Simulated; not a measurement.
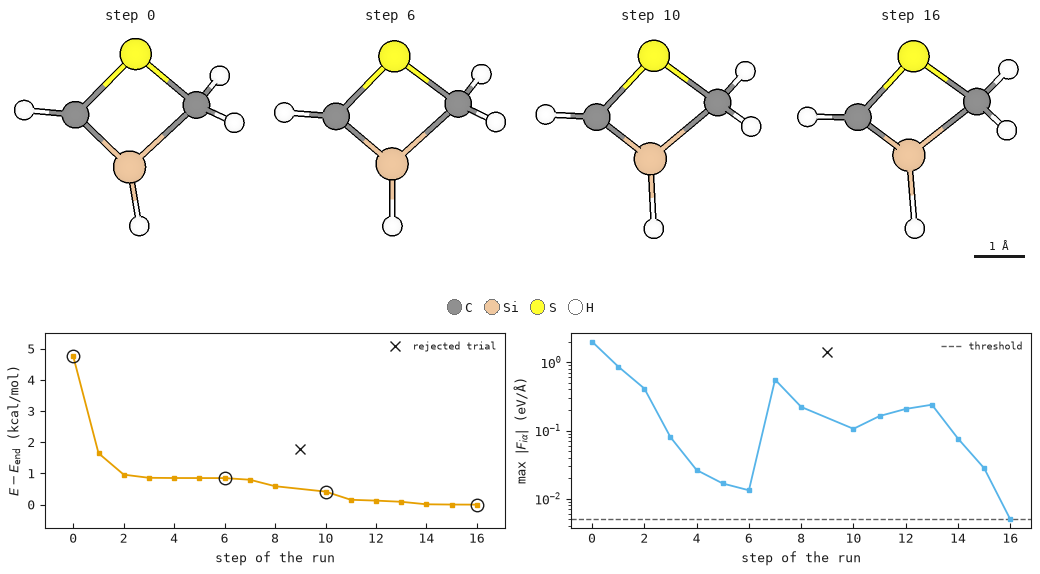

Frames of a relaxation of C2H4SSi, marked on the history of the run. The picture is a ball-and-stick view, seen from a free direction.

These are results of an electronic-structure code, RKS PBE0-D4/def2-TZVP, not measurements. Settings: force threshold 0.005 eV/Å; at most 200 steps.

### Describe the path.

After 15 accepted moves (16 points after the start) the energy has fallen by 4.75 kcal/mol. The largest force component goes from 2 to 0.005 eV/Å. The line search rejected the trial step at point 9 of the run. The Si atom moves most after the best rigid fit: 0.39 Å. By element the largest moves are Si 0.39 Å, H 0.35 Å, S 0.10 Å, C 0.10 Å. Some distances before and after: C–S 1.805 → 1.729 Å, H–Si 1.446 → 1.491 Å, C–S 1.837 → 1.810 Å, C–H 1.072 → 1.082 Å. Bond angles that change, for instance: C–Si–H 149.1° → 123.4°, Si–C–H 117.1° → 111.1°, Si–C–H 117.1° → 122.0°. Cost: 77 s on 2 threads of Arm Neoverse V1, on a shared host. From step 0 to 6: an H atom moves most (0.14 Å), energy −3.90 kcal/mol. From step 6 to 10: the Si atom moves most (0.21 Å), energy −0.43 kcal/mol. From step 10 to 16: the Si atom moves most (0.17 Å), energy −0.42 kcal/mol.

```
step  E − E(0), kcal/mol  largest force component, eV/Å      note
   0                0.00                         2.0135          
   1               -3.10                         0.8680          
   2               -3.79                         0.4130          
   3               -3.89                         0.0798          
   4               -3.90                         0.0263          
   5               -3.90                         0.0167          
   6               -3.90                         0.0133          
   7               -3.95                         0.5580          
   8               -4.16                         0.2218          
   9               -2.96                         1.4075  rejected
  10               -4.33                         0.1059          
  11               -4.60                         0.1633          
  12               -4.62                         0.2075          
  13               -4.66                         0.2392          
  14               -4.74                         0.0760          
  15               -4.75                         0.0280          
  16               -4.75                         0.0050
```
